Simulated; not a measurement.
# Calculations on GaSiNH7Cl

**1. Relaxation**

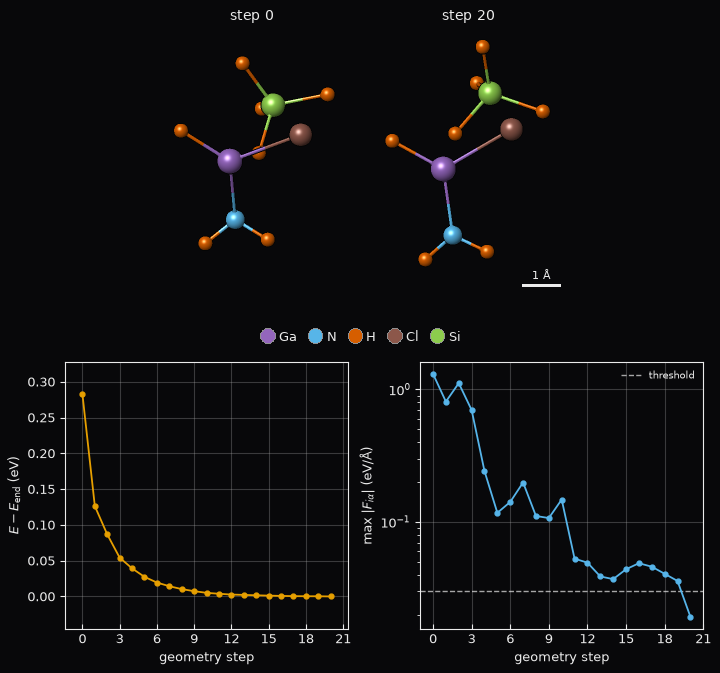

First and last geometry of a relaxation of GaSiNH₇Cl, with the history of the run. A ball-and-stick model, seen from a free direction.

The run was meant to prepare an end point of a later path (reaction) calculation, from a guessed geometry; whether the relaxed structure still is that end point isn't judged here.

All numbers below come from an electronic-structure code, RKS PBE0/def2-SVP.

The input:
```yaml
crystal:
  periodic: [false, false, false]
  atoms:
    - { symbol: Ga, position_ang: [-0.230914, 0.256298, 0.249581] }
    - { symbol: "N", position_ang: [-0.058699, 0.509196, 2.109705] }
    - { symbol: H, position_ang: [-0.826024, 0.930595, 2.627691] }
    - { symbol: H, position_ang: [0.830714, 0.876104, 2.440057] }
    - { symbol: Cl, position_ang: [1.651725, 0.254312, -0.810308] }
    - { symbol: H, position_ang: [-1.554878, -0.015901, -0.513937] }
    - { symbol: Si, position_ang: [0.724392, -3.022695, 1.145258] }
    - { symbol: H, position_ang: [-0.11494, -3.285155, -0.065908] }
    - { symbol: H, position_ang: [2.166789, -3.159267, 0.791874] }
    - { symbol: H, position_ang: [0.365751, -4.023249, 2.195366] }
    - { symbol: H, position_ang: [0.432284, -1.665536, 1.654621] }
basis:
  gaussian: { orbitals: def2-SVP }
hamiltonian:
  xc: pbe0
relax:
  f_tol: 0.03
  max_steps: 50
```

Launched with:
```bash
dft run input.yaml --threads 4 --pin off --max-ram 5120MiB --backend cpu --events-out ev --progress --plain --runs-dir out
```

What do the curves and the structures tell?

It converged. The energy falls by 0.283 eV in 20 geometry steps. Largest force component: 1.3 eV/Å at the start, 0.019 eV/Å at the end. The atom that moves furthest after the best rigid fit is H8 (0.79 Å). By element the largest moves are H 0.79 Å, N 0.73 Å, Cl 0.48 Å, Si 0.33 Å, Ga 0.29 Å. Some distances before and after: Ga1–Si7 3.531 → 3.725 Å, Ga1–N2 1.885 → 1.801 Å, Si7–H11 1.479 → 1.503 Å, Ga1–Cl5 2.160 → 2.169 Å. Bond angles that change, for instance: Ga1–N2–H4 116.7° → 123.0°, Ga1–N2–H3 119.3° → 124.2°, H3–N2–H4 110.2° → 112.5°.

| step | E − E(0), eV | largest force component, eV/Å |
| --- | --- | --- |
| 0 | 0.0000 | 1.3114 |
| 1 | -0.1565 | 0.8099 |
| 2 | -0.1960 | 1.1159 |
| 3 | -0.2285 | 0.6998 |
| 4 | -0.2435 | 0.2421 |
| 5 | -0.2553 | 0.1172 |
| 6 | -0.2633 | 0.1417 |
| 7 | -0.2684 | 0.1986 |
| 8 | -0.2724 | 0.1110 |
| 9 | -0.2753 | 0.1071 |
| 10 | -0.2777 | 0.1477 |
| 11 | -0.2790 | 0.0529 |
| 12 | -0.2801 | 0.0493 |
| 13 | -0.2806 | 0.0388 |
| 14 | -0.2811 | 0.0370 |
| 15 | -0.2816 | 0.0440 |
| 16 | -0.2819 | 0.0488 |
| 17 | -0.2823 | 0.0460 |
| 18 | -0.2824 | 0.0407 |
| 19 | -0.2825 | 0.0359 |
| 20 | -0.2827 | 0.0193 |

Limits of the set-up: the start holds two separate molecules, 2.3 Å apart at their closest, whose relative position is a soft coordinate and is computed without a dispersion correction.

**2. Relaxation**

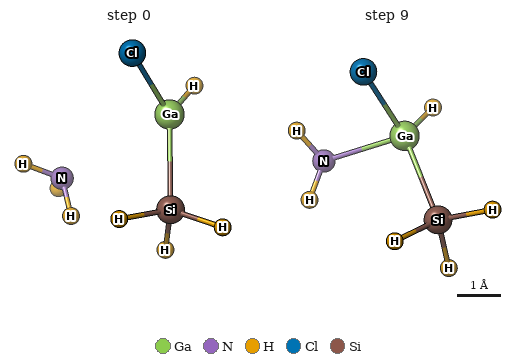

The structure of GaSiNH7Cl before (left) and after (right) a relaxation, at one scale.

Style: ball-and-stick. Shown at a tilt.

The run was meant to prepare an end point of a later path (reaction) calculation, from a guessed geometry; whether the relaxed structure still is that end point isn't judged here.

All numbers below come from RKS PBE0/def2-SVP. (no spin polarisation; force threshold 0.03 eV/Å; at most 50 steps)

### Describe what moved and what it gained.

The atom that moves furthest after the best rigid fit is an H atom (0.86 Å). By element the largest moves are H 0.86 Å, Cl 0.83 Å, Ga 0.77 Å, N 0.41 Å, Si 0.37 Å. Near-neighbour distances that change, for instance: Ga–N 3.112 → 2.141 Å, Ga–Si 2.348 → 2.411 Å, Cl–Ga 2.177 → 2.223 Å, H–N 1.037 → 1.020 Å. New bonds form, among them: Ga–N (3.11 → 2.14 Å). Bond angles that change, for instance: H–Ga–Si 131.4° → 126.1°, Ga–Si–H 108.2° → 111.6°, Ga–Si–H 115.6° → 112.6°. Over 9 geometry steps the energy falls by 79.7 kJ/mol. The largest force component goes from 0.85 to 0.018 eV/Å. The run took 25 s on 4 threads of Arm Neoverse V1, with other jobs on the host, peak memory 0.3 GiB.

Limits of the set-up: the start holds two separate molecules, 2.4 Å apart at their closest, whose relative position is a soft coordinate and is computed without a dispersion correction.

**3. Path**

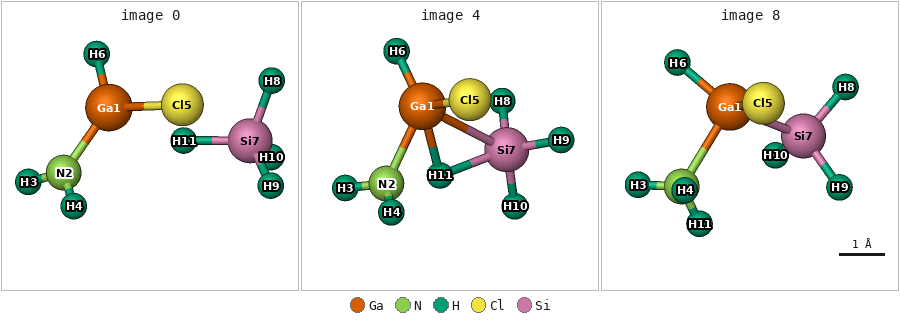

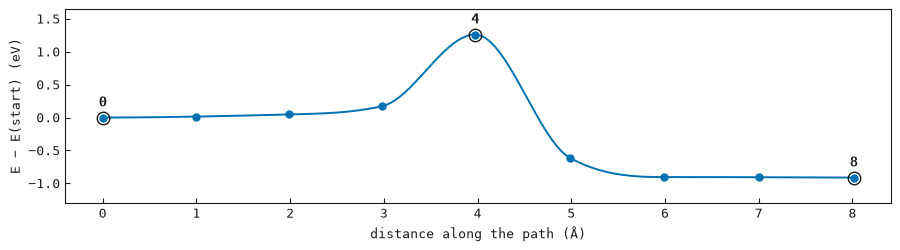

NEB run on GaSiNH7Cl, made up at the start of GaNH₃Cl and SiH₄. Images are numbered from 0 (start) to 8 (end). A ball-and-stick model, seen at a tilt.

All numbers below come from RKS PBE0/def2-SVP. Settings: 7 movable images; climbing image; force threshold 0.05 eV/Å; iteration limit 60; starting path through a guess of the saddle point.

Read off the barrier and say what moves.

Answer. The energy climbs by 1.26 eV to image 4 and then falls by 2.17 eV, so the end point sits at −0.91 eV. Breaking: Si7–H11 (1.50 → 1.80 at the top → 3.47 Å). Forming: Ga1–Si7 (3.72 → 2.79 at the top → 2.41 Å), N2–H11 (3.43 → 1.47 at the top → 1.02 Å). The band converged in 15 iterations. The largest component of the band force went from 5.1 to 0.023 eV/Å. The climbing image converged on the top of the path. Its vibrational analysis gives 2 imaginary modes over 30i cm⁻¹, so it isn't confirmed as a transition state.

Limits of the set-up: the start holds two separate molecules, 2.6 Å apart at their closest, whose relative position is a soft coordinate and is computed without a dispersion correction.
